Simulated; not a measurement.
# InSe/InSe (GaSe type bilayer): band gap by G0W0 on PBEsol, part 2 of 3

How far does one-shot GW move the PBEsol gap of InSe/InSe (GaSe type bilayer)?

PBEsol, then G0W0 on it, plane waves, PAW. Known limits of the many-body steps: finite bands, screening cutoff and k mesh; no spin-orbit coupling in G0W0; d shells not analysed.

So far. Step 2 (Relaxing the structure): The program's warnings for this run: band table not solved further.

## Step 3: Bands along the symmetry lines

Levels along a band path and on the mesh show where this functional puts the band edges.

This step: DFT, PBEsol, plane waves, PAW; PAW set soft_1.

The cell differs from the one that the last finished run ended in (c 54.800 → 50.100 Å).

input.yaml

```yaml
crystal:
  lattice:
    - [3.9571502013, 0.0, 0.0]
    - [-1.9785751006, 3.4269926009, 0.0]
    - [0.0, 0.0, 50.1]
  atoms:
    - { symbol: In, position: [0.3333333333, 0.6666666667, 0.446724869] }
    - { symbol: In, position: [0.3333333333, 0.6666666667, 0.3917908252] }
    - { symbol: Se, position: [0.6666666667, 0.3333333333, 0.472484368] }
    - { symbol: Se, position: [0.6666666667, 0.3333333333, 0.3659191446] }
    - { symbol: In, position: [0.6666666667, 0.3333333333, 0.6082105793] }
    - { symbol: In, position: [0.6666666667, 0.3333333333, 0.553272518] }
    - { symbol: Se, position: [0.0, 0.0, 0.6340808554] }
    - { symbol: Se, position: [0.0, 0.0, 0.5274798219] }
  periodic: [true, true, false]
kpoints:
  mp_grid: { grid: [6, 6, 1] }
  band_path:
    path:
      - [0, 0, 0]
      - [0.5, 0, 0]
      - [0.3333333333333, 0.3333333333333, 0]
      - [0, 0, 0]
    npoints: 10
hamiltonian:
  xc: pbesol
  pseudopotentials: { kind: paw, paw: { folder: soft_1 }, xc_functional: pbe }
scf:
  occupations: { method: fermi_dirac, width: 0.02 }
  n_extra_bands: 6
output:
  eigenvalues: true
  forces: true
  stress: true
  write_density: true
  write_potential: true
  elf: true
  volumetric_format: npy
```

Launch:

```sh
$ dft run input.yaml --threads 2 --pin off --max-ram 92160MiB --backend cuda --events-out ev --progress --plain --runs-dir out --devices 1 --max-vram 13GiB
```

Numbers of over 12 decimals in the logs are rounded to 6 here.

What it wrote:

```text
[...]
GPUs: using 1 of 1 available (devices: 1).
[...]
GPU FFT provider: cuFFT
GPU libraries: cuBLAS 13.8.2, cuFFT 12.4.0, cuSOLVER 12.3.4
Crystal: 8 atoms, lattice volume = 679.412 Å³
Basis set: ecut = 420 eV, 13463 PW (Γ), exchange–correlation on 54×54×720 points (8 copies of the dense FFT grid, shifted against one another)
Bands: 64, of which v1, the nominal top of the filled ones, is band 58 counted from 1 (57 counted from 0)
Symmetry: 6 space group operations
[...]
k-points: 7 of 36 (time reversal used)
[...]
GPU buffer pool allocated for 262440 grid points (all kernels)
[...]
SCF iter  12: F=-43802.498697 eV  HF=-43802.498697 eV  |F-HF|=2.04e-8  |Δ(HF+E_count)|=   3.08e-8  Δρ=1.39e-6  dr2=3.38e-8  ethr=8.62e-11  ⟨swp⟩=21.0  Hψ=4589  notcnv=0
SCF 1 converged in 12 iterations: F = -43802.498697 eV  dr2 = 3.38e-8
[...]
NSCF: frozen V_eff on 31 k-points
SCF converged after 12 iterations
Free energy (F): -43802.498697 eV
[...]
Internal energy: -43802.498697 eV  (E = F + TS)
E sigma→0 (E₀):  -43802.498697 eV
Fermi energy:    -5.037577 eV
[...]
--- Forces (eV/Å), atoms counted from 1 ---
  atom   1  In    -0.00000000    -0.00000000    -0.03057810
  atom   2  In    -0.00000000    -0.00000000    -0.05246369
  atom   3  Se     0.00000000    -0.00000000    -0.00440219
  atom   4  Se    -0.00000000    -0.00000000    -0.06278817
  atom   5  In    -0.00000000    -0.00000000     0.05280473
  atom   6  In    -0.00000000     0.00000000     0.03324175
  atom   7  Se     0.00000000     0.00000000     0.06285733
  atom   8  Se    -0.00000000     0.00000000     0.00133289
  max |Σ_I F_I| component: 4.56e-6 eV/Å
--- 2D stress c σ (N/m, compression-positive) ---
        2.422399       0.000000       0.000000
        0.000000       2.422399       0.000000
        0.000000       0.000000       0.000000
  P = ½ c Tr σ = 2.4224 N/m
--- Band table (eV; the first three rows and the last of 7) ---
  k-point 0: bands = [... 54 lower, -6.3407, -6.2690, -6.2690, -5.6995, -4.4682, -3.6735, -3.0620, -2.9438, ... 2 higher]
  k-point 1: bands = [... 54 lower, -6.6504, -6.5259, -6.2197, -5.6430, -3.3846, -3.1226, -2.4537, -2.3440, ... 2 higher]
  k-point 2: bands = [... 54 lower, -7.1688, -6.9996, -6.4937, -6.2923, -3.7211, -3.4769, -3.2798, -3.0240, ... 2 higher]
  k-point 6: bands = [... 54 lower, -7.4943, -7.3386, -7.1525, -6.9216, -3.6496, -3.5264, -2.7707, -2.7267, ... 2 higher]
```

Run time: 13 s. Hardware: 1 × NVIDIA H100 80GB HBM3 (shared by 6 runs) with 2 threads of AMD EPYC 7R13 (Zen 3), shared host; peak memory 1.3 GiB.

Numbers from this step:

```yaml
filled_bands: 58
gap: 1.125 eV
valence_top_at: k = (0.067, 0.067, 0.000)
conduction_bottom_at: Γ
least_direct_gap: 1.231 eV
cell_height: 50.10 Å
thickness_between_outer_atoms: 13.43 Å
ionisation_potential_top_face: 5.586 eV
electron_affinity_top_face: 4.461 eV
```

Over mesh and path the gap is 1.125 eV, from k = (0.067, 0.067, 0.000) to k = Γ. The least direct gap found is 1.231 eV, at k = Γ. On the 6×6×1 mesh alone the same run gives 1.175 eV, so that mesh misses an edge of PBEsol: 1.175 − 1.125 = +0.050 eV.

The electronic bands at the labelled points (eV, zero at the top of the highest nominally filled band):

| point | band 55 | band 56 | band 57 | band 58 | band 59 | band 60 | band 61 | band 62 |
| --- | --- | --- | --- | --- | --- | --- | --- | --- |
| Γ | -0.75 | -0.68 | -0.68 | -0.11 | 1.12 | 1.92 | 2.53 | 2.65 |
| M | -1.80 | -1.62 | -1.43 | -1.29 | 1.61 | 1.71 | 2.12 | 2.31 |
| K | -1.90 | -1.75 | -1.56 | -1.33 | 1.94 | 2.07 | 2.82 | 2.87 |
| Γ | -0.75 | -0.68 | -0.68 | -0.11 | 1.12 | 1.92 | 2.53 | 2.65 |

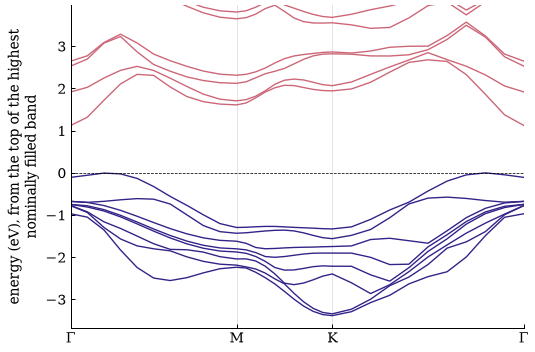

Electronic bands along the path; lines of filled and empty bands in two colours.

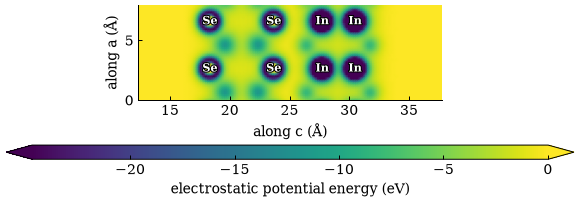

Electrostatic potential energy in the ca plane at fractional y = 0.333, with atoms of Se and In within 0.2 Å of it. With pseudopotentials it is smooth inside the atoms' cores, unlike the true potential. The far vacuum is left out of the map.

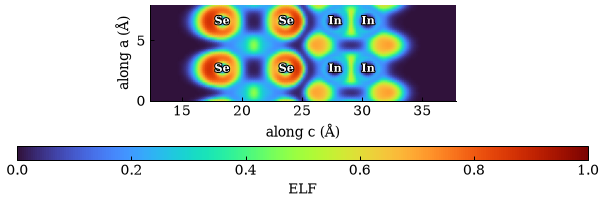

ELF in the ca plane at fractional y = 0.333, with atoms of Se and In within 0.2 Å of it. It is the smooth field of the valence electrons, not physical close to the nuclei. The far vacuum is left out of the map.

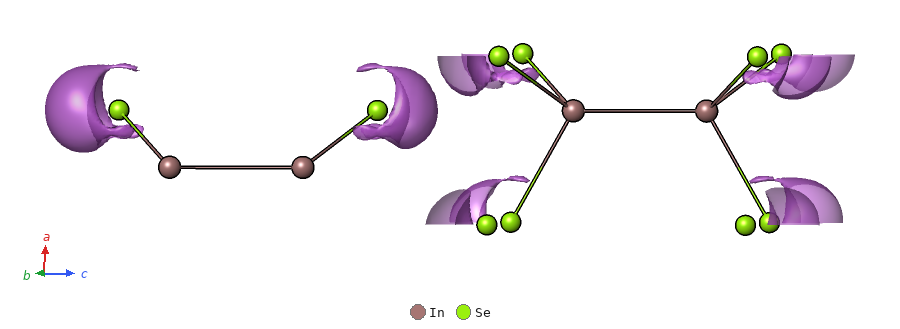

Surface of ELF = 0.8. Bonds to atoms that aren't drawn are left out.

## Step 4: One-shot GW

G0W0 replaces the xc potential by a self-energy built once from the orbitals of the start. Levels are corrected in the window of bands that the input names, at points of the mesh.

This step: G0W0 on PBEsol, plane waves, PAW; PAW set soft_1.

input.yaml, the sections that differ from step 3:

```yaml
kpoints:
  mp_grid: { grid: [6, 6, 1] }
scf:
  occupations: { method: fixed }
  convergence: { dr2_threshold: 1.0e-10 }
gw:
  n_empty_bands: 1103
  ecut_chi: 80.0
  qp_bands: [v2, c2]
  qp_kpoints: band_edges
  screening: { model: contour_deformation }
# crystal, hamiltonian: as in step 3
# output: removed
```

What it wrote:

```text
GPUs: using 1 of 1 available (devices: 1).
[...]
GPU FFT provider: cuFFT
GPU libraries: cuBLAS 13.8.2, cuFFT 12.4.0, cuSOLVER 12.3.4
Crystal: 8 atoms, lattice volume = 679.412 Å³
Basis set: ecut = 420 eV, 13463 PW (Γ)
Bands: 70, of which v1, the nominal top of the filled ones, is band 58 counted from 1 (57 counted from 0)
Symmetry: 6 space group operations
[...]
k-points: 7 of 36 (time reversal used)
[...]
GPU buffer pool allocated for 262440 grid points (all kernels)
[...]
SCF iter  15: F=-43802.498707 eV  HF=-43802.498707 eV  |F-HF|=3.49e-10  |Δ(HF+E_count)|=  2.91e-11  Δρ=2.94e-8  dr2=1.44e-11  ethr=1.00e-12  ⟨swp⟩=20.7  Hψ=2820  notcnv=0
SCF 1 converged in 15 iterations: F = -43802.498707 eV  dr2 = 1.44e-11
[...]
the band table was solved once the SCF had ended and its energy, with any forces and stress, was formed, with the checks that follow a solve (2363 applications of the Hamiltonian). They found nothing against the state; the energy, forces and stress were not computed again (output.eigenvalues in the input reference)
[...]
WARN: eigensolver did not converge (k=1): 2 band(s) unlocked after 6 eigensolves, warm-restarted (20 sweeps on the last) at ethr=2.12e-11 eV (storage-precision floor; scheduled 1.00e-12 eV) (lowest unlocked band 1164, counted from 0; max residual 3.34e-4 eV among the unlocked bands, 3.34e-4 eV over every band; other slots of this pass that fall short are told together in one closing line; warning suppressed until the next SCF loop or pass starts)
G₀W₀ screening: q 1/7
[... further progress lines ...]
SCF converged after 15 iterations
Free energy (F): -43802.498707 eV
[...]
Internal energy: -43802.498707 eV  (E = F + TS)
E sigma→0 (E₀):  -43802.498707 eV
Fermi energy:    -5.643008 eV
[...]
--- Band table (eV; the first three rows and the last of 7) ---
  k-point 0: bands = [... 54 lower, -6.3407, -6.2690, -6.2690, -5.6995, -4.4682, -3.6735, -3.0620, -2.9438, ... 8 higher]
  k-point 1: bands = [... 54 lower, -6.6505, -6.5259, -6.2197, -5.6430, -3.3846, -3.1226, -2.4537, -2.3440, ... 8 higher]
  k-point 2: bands = [... 54 lower, -7.1688, -6.9996, -6.4937, -6.2923, -3.7211, -3.4769, -3.2799, -3.0240, ... 8 higher]
  k-point 6: bands = [... 54 lower, -7.4943, -7.3387, -7.1524, -6.9217, -3.6496, -3.5263, -2.7708, -2.7267, ... 8 higher]
  ° read free of the cell's end (the report's vacuum.weakly_bound_levels)
--- G₀W₀: contour deformation, 7 samples at zero and on the imaginary axis and 2 off it, 36 q-points, 1103 empty bands' worth ---
  eigenvalues of the whole cell's RPA ε∞ on this k-mesh (on a slab, of 1 + 4πα/V) = 1.2841, 3.5224, 3.5224; static W/v taken at q = 0 is 0.422514
  band pass: the eigensolver left bands unlocked in 1 slot; of largest residual, k=1: 1 band unlocked, the lowest band 1165 (counted from 1), max residual 4.11e-5 eV over all its bands; `*` marks the rows of those k-points, and any row can be off: every row's sums read bands of every k-point
  bands read: the sum over 1161 bands ends inside a degenerate multiplet in 1 slot, whose members it reads at an even weight; the widest, k=0: bands 1161 to 1162 (counted from 1) at 1/2 each
  gw.qp_kpoints: band_edges: 6 of 7 stored k-points solved, in 1 pass; an edge of the gap read off the rows below is read off those points alone
    valence top: of the k-points left out ik 5 came nearest to being solved in a further pass, in band 58 (counted from 1, as in the quasiparticle table): it holds the edge there only if its correction is more favourable than any solved in that band by at least 0.943 eV; those differ by 0.149 eV
    conduction bottom: of the k-points left out ik 5 came nearest to being solved in a further pass, in band 59 (counted from 1, as in the quasiparticle table): it holds the edge there only if its correction is more favourable than any solved in that band by at least 0.933 eV; those differ by 0.284 eV
    ik  band        ε_KS         Σx   Σc(E_QP)       V_xc       Z   E_QP_lin       E_QP  E_QP is
     0    57     -6.2690   -18.1503     1.6628   -15.9966  0.7480    -6.7654    -6.7599  root
     0    58     -5.6995   -15.3413     0.9260   -14.0071  0.7532    -6.1109    -6.1076  root
     0    59     -4.4682   -10.4269    -2.9760   -13.8499  0.7771    -4.0182    -4.0212  root
     0    60     -3.6735   -10.3962    -3.1403   -14.0672  0.7659    -3.1426    -3.1428  root
     1    57     -6.2197   -15.6834     1.3683   -13.7714  0.7446    -6.7766    -6.7634  root *
     1    58     -5.6430   -16.2452     1.1433   -14.6343  0.7529    -6.1151    -6.1106  root *
     1    59     -3.3846   -10.8425    -3.3248   -14.7280  0.7660    -2.8174    -2.8239  root *
     1    60     -3.1226   -10.6396    -3.4440   -14.6673  0.7604    -2.5307    -2.5390  root *
     2    57     -6.4937   -15.6632     1.3528   -13.7669  0.7452    -7.0455    -7.0372  root
     2    58     -6.2923   -15.6810     1.2496   -13.9059  0.7495    -6.8247    -6.8178  root
     2    59     -3.7211    -7.5707    -3.3720   -11.3308  0.7803    -3.3300    -3.3329  root
     2    60     -3.4769    -9.2244    -3.4349   -13.1618  0.7706    -2.9688    -2.9744  root
     3    57     -7.0242   -15.2429     1.4574   -13.2172  0.7416    -7.6019    -7.5924  root
     3    58     -6.8876   -15.0813     1.3466   -13.1823  0.7456    -7.4489    -7.4400  root
     3    59     -3.9818    -8.4927    -3.2437   -12.1332  0.7783    -3.5821    -3.5849  root
     3    60     -3.8863    -8.9709    -3.2716   -12.6743  0.7755    -3.4510    -3.4546  root
     4    57     -6.1911   -15.8659     1.3080   -14.0214  0.7478    -6.7354    -6.7276  root
     4    58     -6.0237   -16.2727     1.2902   -14.4744  0.7499    -6.5377    -6.5317  root
     4    59     -2.9137   -10.5781    -3.6205   -14.7995  0.7599    -2.3035    -2.3128  root
     4    60     -2.7437    -9.7868    -3.6438   -13.9908  0.7593    -2.1765    -2.1836  root
     6    57     -7.1524   -14.9600     1.3334   -13.0416  0.7489    -7.7483    -7.7374  root
     6    58     -6.9217   -15.6737     1.4417   -13.6749  0.7469    -7.4869    -7.4787  root
     6    59     -3.6496    -7.3079    -3.2405   -10.8651  0.7764    -3.3309    -3.3329  root
     6    60     -3.5263    -7.3022    -3.2353   -10.8507  0.7748    -3.2110    -3.2131  root
```

It took 2.2 min on 1 × NVIDIA H100 80GB HBM3 (shared by 6 runs) with 2 threads; peak memory 4.8 GiB.

This step gave:

```
bands summed                                    : 1161
plane waves in the screening matrix             : 1051
q-points in the mesh                            : 36
G0W0 gap over the corrected points              : 2.086 eV
k of the valence top                            : 0, 0, 0
k of the conduction bottom                      : 0, 0, 0
starting gap on the mesh                        : 1.175 eV
Z at the valence top                            : 0.7532
Z at the conduction bottom                      : 0.7771
least direct G0W0 gap over the corrected points : 2.086 eV
```

Over 6 of 7 irreducible mesh points the G0W0 gap is 2.086 eV, direct, at k = Γ. The PBEsol gap of this run on the mesh is 1.175 eV. Other states bound it: the two that bound the G0W0 gap lie 1.231 eV apart in PBEsol, so state for state the correction is 2.086 − 1.231 = +0.855 eV, while gap against gap it is 2.086 − 1.175 = +0.911 eV. The program's warnings for this run: eigensolver not converged.

Labels follow the order of the start: v1 is the top filled band, c1 the lowest empty one; levels that stay degenerate share a row, the window can cut a multiplet, doubted levels are not marked in this list, bands outside the window were not corrected, and the list may be a part of the corrected levels. Levels before and after the correction, in eV, zero at the valence-band top of each column:

|  | conduction bottom | valence top |
| --- | --- | --- |
| Kohn-Sham | 1.17 | 0.00 |
| G0W0 | 2.09 | 0.00 |

|  | level | occupation | energy (eV) |
| --- | --- | --- | --- |
| Kohn-Sham | Γ v2 | 2 | -0.626 |
| Kohn-Sham | Γ v1 | 2 | -0.056 |
| Kohn-Sham | Γ c1 | 0 | 1.175 |
| Kohn-Sham | Γ c2 | 0 | 1.970 |
| G0W0 | Γ v2 | 2 | -0.652 |
| G0W0 | Γ v1 | 2 | 0.000 |
| G0W0 | Γ c1 | 0 | 2.086 |
| G0W0 | Γ c2 | 0 | 2.965 |

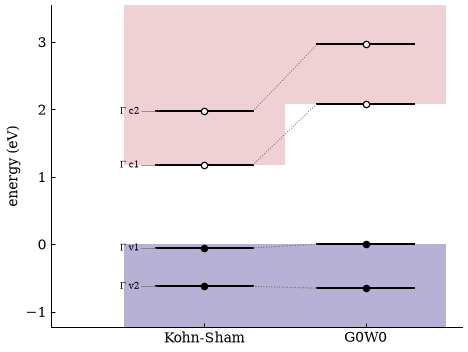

Levels before and after the correction. Shaded: valence and conduction bands. Filled marks are occupied levels, open marks empty ones.

The parts of the quasiparticle energy for the two states that bound the G0W0 gap, in eV on the run's own scale (QP = start + Σx + Σc − Vxc, with Σc at the quasiparticle energy):

| edge | k | band | start | Σx | Σc | Vxc | Z | QP |
| --- | --- | --- | --- | --- | --- | --- | --- | --- |
| valence top | Γ | 58 | −5.699 | −15.341 | 0.926 | −14.007 | 0.753 | −6.108 |
| conduction bottom | Γ | 59 | −4.468 | −10.427 | −2.976 | −13.850 | 0.777 | −4.021 |

[end of part 2 of 3]

[Paths, hosts, dates, memory and timing lines, banners, echoed tables and standing remarks are left out of the program output.]

[Logs are printed without paths, hosts, clocks, repeated set-up lines and the standing remarks that a program may print on its own settings, such as how far it seeks lower states.]

[Runs of the session that timed out or met a known fault of the program may be left out.]

[Cells called generated may have been cut or substituted from an entry of the Crystallography Open Database or the Materials Project.]

[Hosts, paths, dates, database ids (printed as entryN), source tags and the programs' standing remarks are cut or masked in the printed files.]
